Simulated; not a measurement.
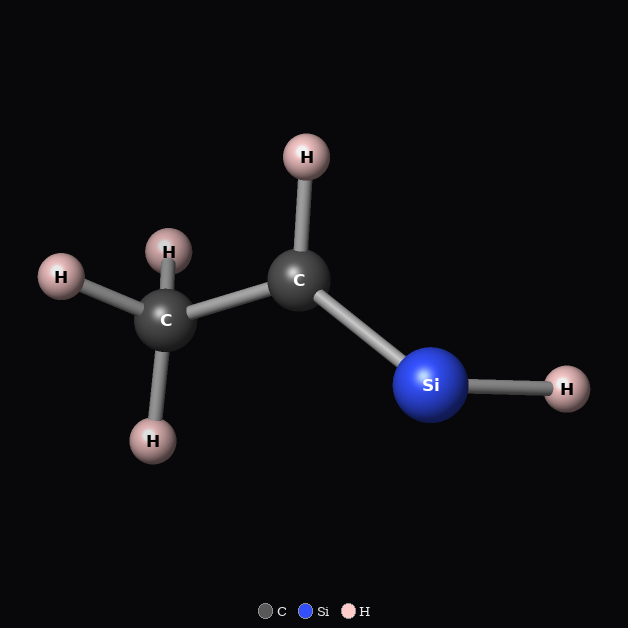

The species has charge +1 and is a spin singlet. The geometry was computed by an optimisation with PBE-D4/def2-SVP. No frequency run is at hand to confirm it as a minimum. Method: RKS PBE-D4/def2-SVP.

Computed properties:

The species is C₂H₅Si⁺.
- dispersion correction: −10.5 kJ/mol

Run time: the run behind this (8 atoms in its input) took 14 s of wall time on 2 threads of Arm Neoverse V2. The host was shared, and the program was a development build.
